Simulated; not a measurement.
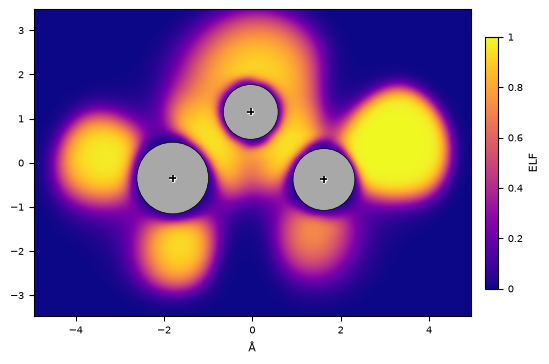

The ELF on a plane through atoms (crosses mark nuclei in the plane; grey discs cover the cores).

All numbers below come from an electronic-structure code, isolated molecule in a Gaussian basis; Kohn-Sham density functional theory, functional PBE0.

Candidates:
A. CH$_{4}$ClGeLi
B. C$_{2}$H$_{6}$KSn (doublet)
C. AlH$_{6}$PSi

Question: Which system is this?

Answer: Candidate C: AlH$_{6}$PSi on the plane of atoms Al1, P2 and Si3, which holds Al, P and Si. Si–P (2.26 Å): the ELF peaks at about 0.95 between the atoms: a shared electron pair. Al–P (2.32 Å): the ELF peaks at about 0.95 between the atoms; a covalent bond.

Time and hardware: 3 timed runs behind this (inputs of 8 to 10 atoms) took 6.9 to 19 s of wall time each, on 1 to 2 threads of AMD EPYC 7R43 (Zen 3) or Intel Xeon at 2.7 GHz. The hosts were shared, and the program was a development build.
